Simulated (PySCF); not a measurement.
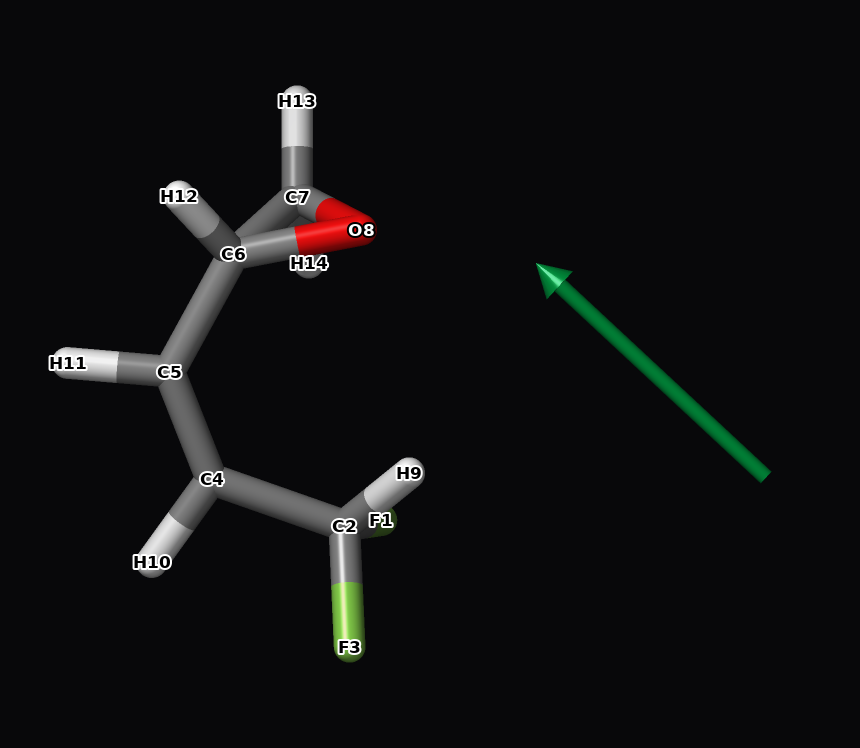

The arrow beside the molecule shows the direction of the dipole moment, from the negative to the positive end (its length means nothing). Geometry: a frame of a GFN2-xTB molecular-dynamics simulation, not a minimum. Level of theory: PBE0/pcSseg-1, gas phase (PySCF 2.14.0).

Estimate the dipole moment.

3.23 D; it points from the side of F3 to the side of H12 (the outermost atoms at the two ends).

The PBE0/pcSseg-1 NMR shielding run behind this (14 atoms in its input) took 47 s of wall time on one thread of Intel Xeon at 2.5 GHz, with a peak memory of 0.77 GiB. The host was shared, so the time is rough.
